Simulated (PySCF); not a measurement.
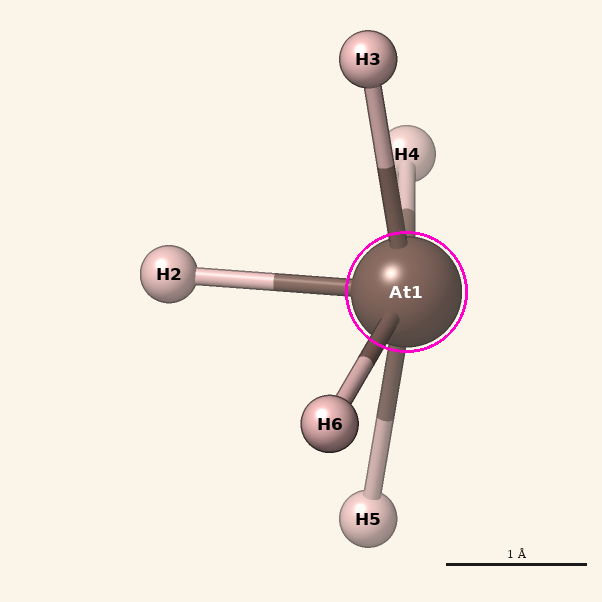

Orthographic view. Atoms fade into the background with distance from the viewer. The computed structure is the end point of a PBE0/def2-TZVP with core potentials optimisation.

Which atoms are bonded to the circled atom?

The circled atom is At1; it is bonded to H2, H3, H4, H5, H6.

Which atom is nearest the viewer?

H6, 1.7 Å in front of the mean position.

Which atom is farthest from the viewer?

H4, 1.6 Å behind the mean position.

Time and hardware: the run behind this (6 atoms in its input) took 49 s of wall time on 2 threads of Arm Neoverse N1. The host was shared with other jobs, which can slow a run.
